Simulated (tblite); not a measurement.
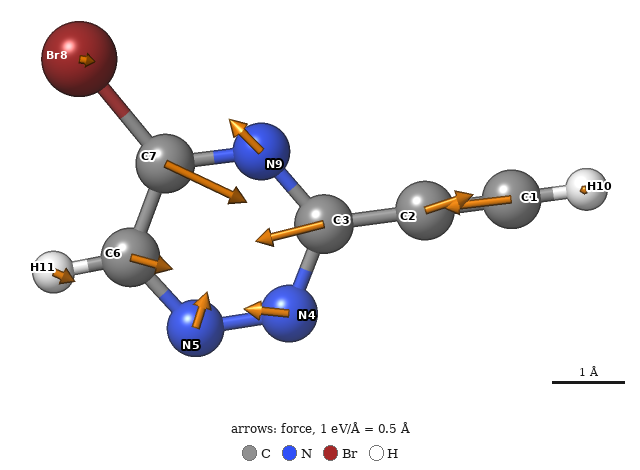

Starting geometry of C5H2BrN3 with the computed forces as orange arrows. The picture is a ball-and-stick view, seen face on.

Method: GFN2-xTB geometry optimisation, gas phase in tblite. 

> Is this structure relaxed? If not, where do the atoms go?

It isn't relaxed: the largest force vector, on C7, is 2.55 eV/Å. The final displacements follow the starting forces only in part (cosine between the two patterns 0.52). Br8 moves most after the best rigid fit: 0.14 Å. Largest moves by element: Br 0.14 Å, H 0.11 Å, C 0.10 Å, N 0.05 Å. Some distances before and after: C7–N9 1.352 → 1.306 Å, N5–C6 1.353 → 1.317 Å, N4–N5 1.321 → 1.294 Å, C3–N4 1.351 → 1.329 Å. Bond angles that change, for instance: C3–N9–C7 123.5° → 116.1°, N4–C3–N9 118.3° → 124.0°, C2–C3–N9 123.1° → 117.7°. Over 29 geometry steps the energy falls by 33.3 kJ/mol. Cost: 0.18 s on 1 thread of Arm Neoverse V1, with other jobs on the host.
